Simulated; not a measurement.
**Geometry relaxation of C4H9F3OTi (part 2 of 2)**

Continued. System: C4H9F3OTi (Ti(OtBu)F3). Method: RKS r2SCAN-D4/def2-SVP. The geometry: GFN2-xTB start.

Geometry of the input (Å):
```
Ti 1.1994  -0.0607  -2.0195
O  1.0865  -0.0234  -0.3444
C  -0.0475  0.0109  0.4843
C  -0.9120  -1.2144  0.1444
C  0.4082  -0.0269  1.9477
C  -0.8121  1.3089  0.1788
H  -1.7608  -1.2884  0.8200
H  -1.2731  -1.1298  -0.8869
H  -0.3026  -2.1160  0.2318
H  0.9761  -0.9369  2.1273
H  -0.4463  0.0020  2.6176
H  1.0522  0.8264  2.1487
H  -1.1559  1.2922  -0.8607
H  -0.1418  2.1594  0.3138
H  -1.6673  1.4178  0.8412
F  2.8874  -0.0916  -2.3208
F  0.4712  1.3153  -2.7376
F  0.4383  -1.4449  -2.6857
```

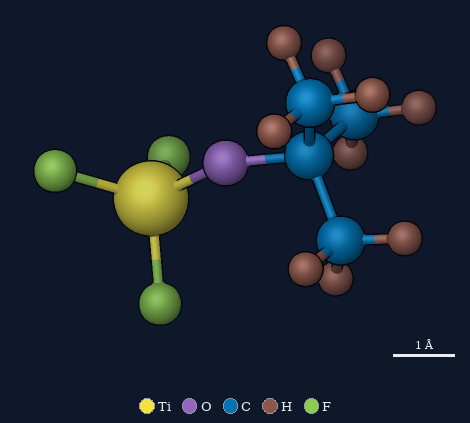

The geometry at step 8 of the log (ball-and-stick view, seen at a tilt).

**Trajectory as extended XYZ, continued**
```
18
Properties=species:S:1:pos:R:3:forces:R:3 step=4 energy=-37594.68658
Ti    1.3618   -0.0678   -2.1286   -0.0790   0.0073   0.2310
O     1.0053   -0.0219   -0.4015   -0.1260  -0.0088  -0.3217
C    -0.1286    0.0137    0.4945    0.0683  -0.0011   0.1482
C    -0.9959   -1.2102    0.2077   -0.0042   0.0059  -0.0458
C     0.4406   -0.0329    1.9095    0.0425  -0.0017   0.0093
C    -0.8824    1.3175    0.2430   -0.0031  -0.0049  -0.0456
H    -1.8564   -1.2431    0.8949    0.0245   0.0127  -0.0145
H    -1.3786   -1.1859   -0.8250   -0.0007  -0.0106   0.0029
H    -0.4118   -2.1351    0.3359   -0.0059   0.0239  -0.0005
H     1.0209   -0.9569    2.0568   -0.0093   0.0207   0.0050
H    -0.3720   -0.0040    2.6531    0.0224  -0.0010  -0.0279
H     1.1062    0.8272    2.0808   -0.0111  -0.0194   0.0049
H    -1.2473    1.3615   -0.7953   -0.0011   0.0114   0.0030
H    -0.2222    2.1826    0.4123   -0.0080  -0.0228  -0.0013
H    -1.7473    1.4009    0.9202    0.0224  -0.0140  -0.0150
F     3.0940   -0.0643   -2.3797   -0.0204   0.0011   0.0056
F     0.5978    1.3245   -2.8757    0.0457  -0.0600   0.0319
F     0.6159   -1.5059   -2.8029    0.0432   0.0611   0.0307
18
Properties=species:S:1:pos:R:3:forces:R:3 step=5 energy=-37594.69309
Ti    1.3744   -0.0676   -2.1318   -0.0359   0.0043   0.1062
O     0.9747   -0.0226   -0.4227   -0.1034  -0.0010  -0.1051
C    -0.1414    0.0135    0.4975    0.1399  -0.0014  -0.0036
C    -1.0109   -1.2079    0.2169   -0.0158  -0.0201  -0.0132
C     0.4547   -0.0335    1.8991    0.0028   0.0000   0.0328
C    -0.8959    1.3158    0.2508   -0.0145   0.0214  -0.0104
H    -1.8703   -1.2377    0.9047    0.0088   0.0102   0.0026
H    -1.3939   -1.1849   -0.8148   -0.0119  -0.0043  -0.0200
H    -0.4288   -2.1328    0.3462    0.0067  -0.0030   0.0011
H     1.0361   -0.9570    2.0388    0.0020  -0.0002  -0.0045
H    -0.3464   -0.0052    2.6536    0.0023  -0.0002   0.0118
H     1.1214    0.8263    2.0621    0.0016  -0.0004  -0.0041
H    -1.2617    1.3607   -0.7863   -0.0116   0.0068  -0.0196
H    -0.2368    2.1807    0.4202    0.0058  -0.0007   0.0007
H    -1.7597    1.3975    0.9288    0.0079  -0.0095   0.0007
F     3.1117   -0.0631   -2.3544   -0.0185   0.0002   0.0233
F     0.6280    1.3252   -2.8921    0.0174  -0.0193   0.0021
F     0.6449   -1.5073   -2.8165    0.0165   0.0173  -0.0009
18
Properties=species:S:1:pos:R:3:forces:R:3 step=6 energy=-37594.69837
Ti    1.3926   -0.0690   -2.1412    0.0442  -0.0201  -0.0718
O     0.9173   -0.0264   -0.4603    0.0268  -0.0053   0.0129
C    -0.1581    0.0129    0.4929   -0.0526   0.0034   0.0239
C    -1.0389   -1.2073    0.2348   -0.0191  -0.0107  -0.0255
C     0.4736   -0.0351    1.8802    0.0130  -0.0010   0.0049
C    -0.9168    1.3180    0.2648   -0.0237   0.0089  -0.0157
H    -1.8803   -1.2373    0.9443    0.0099   0.0046   0.0029
H    -1.4478   -1.1821   -0.7880    0.0000   0.0078   0.0131
H    -0.4534   -2.1327    0.3455   -0.0008  -0.0009   0.0115
H     1.0561   -0.9604    2.0048    0.0015   0.0071  -0.0026
H    -0.3071   -0.0047    2.6564    0.0088   0.0001  -0.0105
H     1.1464    0.8235    2.0253    0.0001  -0.0076  -0.0030
H    -1.3079    1.3636   -0.7640   -0.0005  -0.0079   0.0113
H    -0.2497    2.1803    0.4155    0.0009   0.0021   0.0091
H    -1.7633    1.4030    0.9642    0.0135  -0.0046  -0.0013
F     3.1412   -0.0504   -2.2709   -0.0638   0.0008   0.0086
F     0.6794    1.3205   -2.9381    0.0180  -0.0197   0.0079
F     0.7168   -1.5163   -2.8662    0.0239   0.0428   0.0243
18
Properties=species:S:1:pos:R:3:forces:R:3 step=7 energy=-37594.69942
Ti    1.4069   -0.0677   -2.1464   -0.0829   0.0167   0.0590
O     0.8951   -0.0286   -0.4732    0.0182  -0.0021  -0.0729
C    -0.1703    0.0121    0.4918    0.0226  -0.0014  -0.0014
C    -1.0553   -1.2072    0.2459   -0.0008  -0.0068  -0.0004
C     0.4833   -0.0355    1.8692   -0.0195   0.0012  -0.0034
C    -0.9315    1.3169    0.2727    0.0007   0.0051  -0.0003
H    -1.8887   -1.2319    0.9647   -0.0014   0.0013   0.0010
H    -1.4740   -1.1826   -0.7724   -0.0063   0.0012   0.0005
H    -0.4715   -2.1340    0.3555   -0.0003   0.0044   0.0010
H     1.0679   -0.9604    1.9837    0.0047  -0.0037   0.0012
H    -0.2848   -0.0047    2.6572    0.0022  -0.0001   0.0091
H     1.1585    0.8228    2.0022    0.0048   0.0031   0.0008
H    -1.3359    1.3602   -0.7506   -0.0065  -0.0002  -0.0001
H    -0.2633    2.1799    0.4154   -0.0011  -0.0038   0.0010
H    -1.7679    1.4011    0.9835   -0.0021  -0.0004   0.0018
F     3.1525   -0.0514   -2.2429    0.0907   0.0026   0.0108
F     0.7229    1.3228   -2.9637   -0.0064   0.0108  -0.0005
F     0.7561   -1.5118   -2.8926   -0.0166  -0.0279  -0.0073
18
Properties=species:S:1:pos:R:3:forces:R:3 step=8 energy=-37594.70031
Ti    1.4207   -0.0678   -2.1515   -0.0120   0.0053   0.0416
O     0.8708   -0.0299   -0.4930    0.0057   0.0009  -0.0461
C    -0.1793    0.0117    0.4866   -0.0166  -0.0001   0.0126
C    -1.0713   -1.2057    0.2542    0.0141  -0.0063   0.0040
C     0.4944   -0.0363    1.8549   -0.0129   0.0012   0.0024
C    -0.9452    1.3161    0.2793    0.0145   0.0070   0.0017
H    -1.8935   -1.2269    0.9861    0.0034   0.0004  -0.0006
H    -1.5065   -1.1799   -0.7574    0.0063  -0.0008   0.0073
H    -0.4878   -2.1333    0.3570   -0.0055  -0.0028  -0.0070
H     1.0809   -0.9610    1.9614   -0.0014  -0.0050  -0.0041
H    -0.2607   -0.0049    2.6556    0.0016  -0.0001  -0.0035
H     1.1728    0.8211    1.9783   -0.0013   0.0042  -0.0045
H    -1.3663    1.3595   -0.7375    0.0050  -0.0002   0.0073
H    -0.2754    2.1791    0.4139   -0.0049   0.0029  -0.0063
H    -1.7708    1.3982    1.0032    0.0030  -0.0011  -0.0003
F     3.1716   -0.0477   -2.1988   -0.0030   0.0000   0.0003
F     0.7553    1.3237   -2.9829    0.0035  -0.0039  -0.0001
F     0.7905   -1.5158   -2.9096    0.0005  -0.0017  -0.0045
18
Properties=species:S:1:pos:R:3:forces:R:3 step=9 energy=-37594.70048
Ti    1.4295   -0.0676   -2.1541    0.0442   0.0024  -0.0016
O     0.8466   -0.0311   -0.5094    0.0063   0.0005  -0.0106
C    -0.1897    0.0114    0.4839    0.0213  -0.0047   0.0177
C    -1.0821   -1.2080    0.2632   -0.0268   0.0293  -0.0063
C     0.5010   -0.0366    1.8440   -0.0009   0.0028  -0.0121
C    -0.9542    1.3183    0.2860   -0.0290  -0.0230  -0.0072
H    -1.8949   -1.2285    1.0058    0.0015  -0.0062  -0.0059
H    -1.5299   -1.1813   -0.7428   -0.0006  -0.0016   0.0087
H    -0.4989   -2.1366    0.3570    0.0100   0.0112   0.0030
H     1.0880   -0.9622    1.9415   -0.0001   0.0027   0.0048
H    -0.2436   -0.0046    2.6546    0.0052   0.0000  -0.0092
H     1.1812    0.8209    1.9566   -0.0010  -0.0041   0.0051
H    -1.3891    1.3605   -0.7251    0.0008   0.0008   0.0099
H    -0.2829    2.1818    0.4094    0.0070  -0.0133   0.0022
H    -1.7697    1.4013    1.0212    0.0016   0.0065  -0.0052
F     3.1826   -0.0461   -2.1617   -0.0470  -0.0013  -0.0034
F     0.7858    1.3246   -3.0013    0.0041  -0.0079   0.0067
F     0.8205   -1.5162   -2.9289    0.0036   0.0060   0.0033
18
Properties=species:S:1:pos:R:3:forces:R:3 step=10 energy=-37594.70064
Ti    1.4351   -0.0676   -2.1556    0.0286   0.0043  -0.0147
O     0.8363   -0.0319   -0.5171   -0.0117  -0.0005   0.0091
C    -0.1934    0.0111    0.4830   -0.0178  -0.0005   0.0101
C    -1.0892   -1.2066    0.2679    0.0062  -0.0034  -0.0064
C     0.5052   -0.0365    1.8391   -0.0061   0.0010  -0.0147
C    -0.9607    1.3167    0.2892    0.0060   0.0061  -0.0086
H    -1.8977   -1.2296    1.0151    0.0102   0.0027  -0.0023
H    -1.5431   -1.1805   -0.7353    0.0025   0.0029   0.0057
H    -0.5028   -2.1337    0.3576   -0.0050  -0.0028   0.0012
H     1.0923   -0.9623    1.9339    0.0006   0.0034   0.0038
H    -0.2352   -0.0041    2.6535    0.0055  -0.0001  -0.0072
H     1.1861    0.8210    1.9480   -0.0010  -0.0046   0.0029
H    -1.4026    1.3586   -0.7187    0.0038  -0.0025   0.0078
H    -0.2857    2.1782    0.4065   -0.0068   0.0012   0.0001
H    -1.7712    1.4033    1.0297    0.0095  -0.0035  -0.0021
F     3.1877   -0.0466   -2.1472   -0.0311  -0.0008  -0.0006
F     0.8027    1.3256   -3.0095    0.0041  -0.0083   0.0092
F     0.8362   -1.5150   -2.9401    0.0024   0.0055   0.0068
18
Properties=species:S:1:pos:R:3:forces:R:3 step=11 energy=-37594.70069
Ti    1.4359   -0.0674   -2.1558   -0.0004   0.0032   0.0065
O     0.8356   -0.0321   -0.5175   -0.0006  -0.0013  -0.0047
C    -0.1940    0.0109    0.4828    0.0067  -0.0010  -0.0030
C    -1.0894   -1.2069    0.2676    0.0020   0.0002   0.0059
C     0.5055   -0.0364    1.8382   -0.0097   0.0015   0.0017
C    -0.9611    1.3165    0.2885    0.0011   0.0029   0.0035
H    -1.8966   -1.2292    1.0162    0.0033  -0.0003  -0.0033
H    -1.5445   -1.1799   -0.7349    0.0021   0.0007   0.0040
H    -0.5036   -2.1343    0.3572   -0.0021  -0.0001  -0.0018
H     1.0930   -0.9618    1.9347   -0.0025  -0.0015  -0.0045
H    -0.2347   -0.0038    2.6526    0.0025   0.0000  -0.0020
H     1.1867    0.8207    1.9482   -0.0028   0.0010  -0.0044
H    -1.4042    1.3574   -0.7188    0.0024  -0.0015   0.0055
H    -0.2867    2.1786    0.4050   -0.0028  -0.0016  -0.0016
H    -1.7702    1.4028    1.0304    0.0030  -0.0001  -0.0034
F     3.1876   -0.0476   -2.1467   -0.0046  -0.0001  -0.0003
F     0.8043    1.3270   -3.0078    0.0020  -0.0026   0.0016
F     0.8363   -1.5145   -2.9399    0.0004   0.0004   0.0002
```

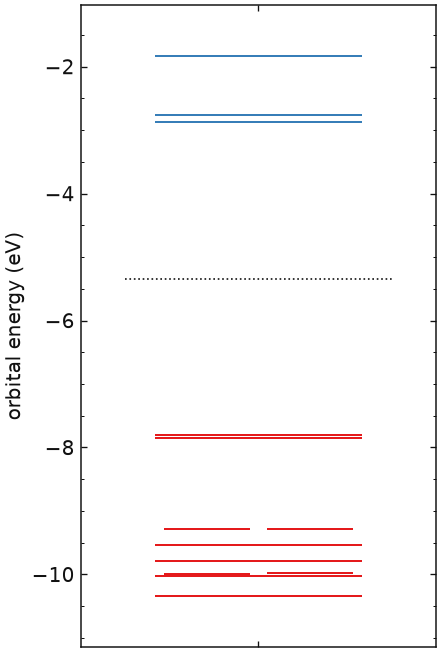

Orbital energies near the frontier; the dotted line parts filled from empty levels, and levels within 0.02 eV of each other stand side by side. Highest filled −7.80 eV, lowest empty −2.88 eV, 4.92 eV apart.

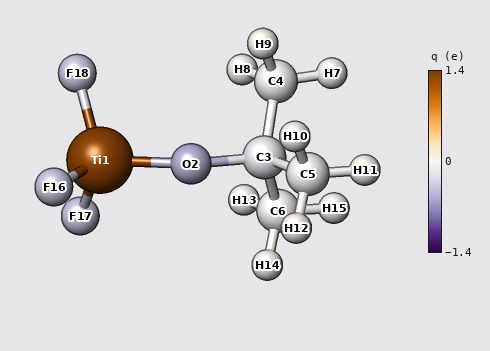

Mulliken charges, as the colour of each atom (ball-and-stick view, seen at a tilt; atoms are numbered from 1 in the order of the input). By element: Ti +1.32, O −0.52, C −0.09 to +0.01, H +0.04 to +0.05 and F −0.38 to −0.37 e.

**Results in brief**

| quantity | value |
| --- | --- |
| outcome | converged |
| total energy | −37594.7007 eV |
| mean-field energy | −37594.5795 eV |
| dispersion energy | −0.1212 eV |
| HOMO | −7.80 eV |
| LUMO | −2.88 eV |
| largest force (length of the vector) at the end | 0.010 eV/Å |
| dipole moment | 3.56 D |
| wall time | 58 s (CPU time 3.6 min) |
| peak memory | 0.32 GiB |

Hardware: 4 threads of Arm Neoverse V1. The host was shared, and the program was a development build.
